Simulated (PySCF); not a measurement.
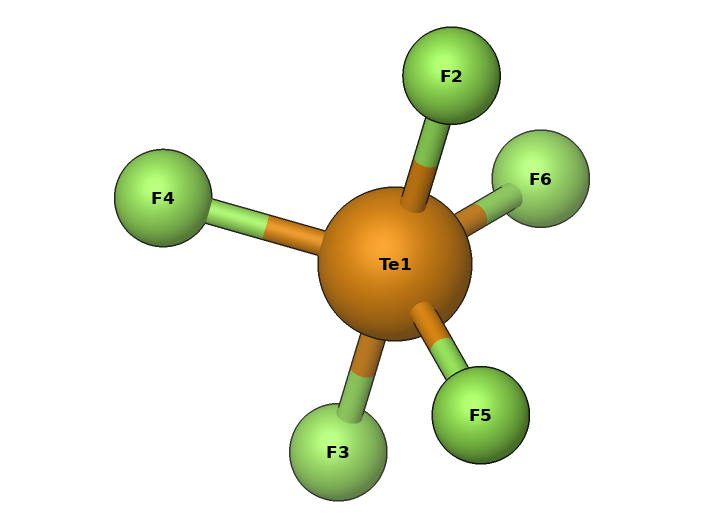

State: charge +1, singlet. The computed structure is the end point of a PBE0/def2-TZVP with core potentials optimisation.

Describe the coordination of atom 1.

Te1 has 5 neighbours (F2 at 1.81, F3 at 1.81, F4 at 1.80, F5 at 1.80, F6 at 1.80 Å); the arrangement is trigonal bipyramidal.

Timing: the run behind this (6 atoms in its input) took 97 s of wall time on 8 threads of Arm Neoverse N1. The host was shared, so the time is rough.
